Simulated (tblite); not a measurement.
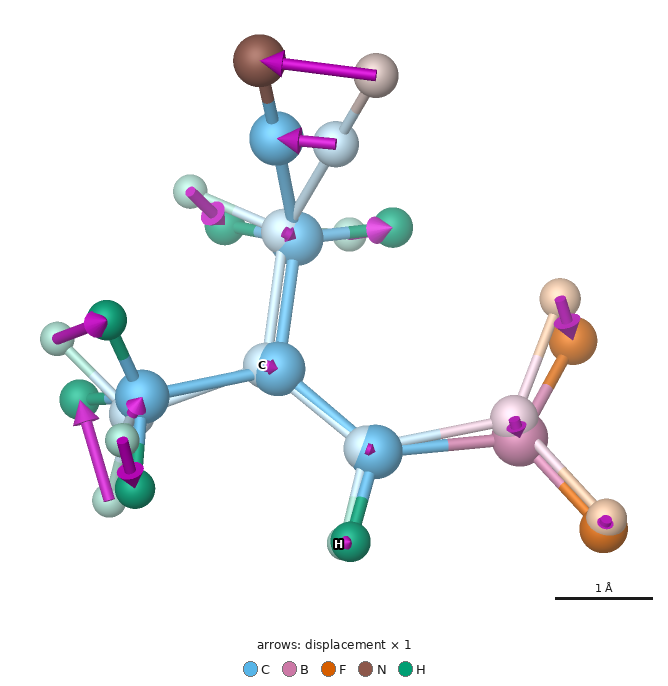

A relaxation of C₅H₆BF₂N. The starting structure is drawn faded, the final one solid; purple arrows show the displacements, at their true length. The two geometries are superimposed by the best rigid fit.

A ball-and-stick model, seen face on.

Theory: tblite, GFN2-xTB geometry optimisation, gas phase. 

**Describe the change and its energy.**

After 134 geometry steps the energy has fallen by 0.716 eV. The N atom moves most after the best rigid fit: 1.22 Å. Largest moves by element: N 1.22 Å, H 1.16 Å, C 0.62 Å, F 0.53 Å, B 0.23 Å. Some distances before and after: B–F 1.447 → 1.321 Å, B–F 1.427 → 1.325 Å, B–C 1.577 → 1.541 Å, C–C 1.373 → 1.341 Å. Bond angles that change, for instance: F–B–F 119.0° → 113.1°, C–C–C 117.0° → 122.7°, C–C–C 119.7° → 114.1°. Among other motions, groups turn about C–C by about 55°, C–C by about 40°. Cost: 0.58 s on 1 thread of Intel(R) Xeon(R) 6975P-C, on a shared host.
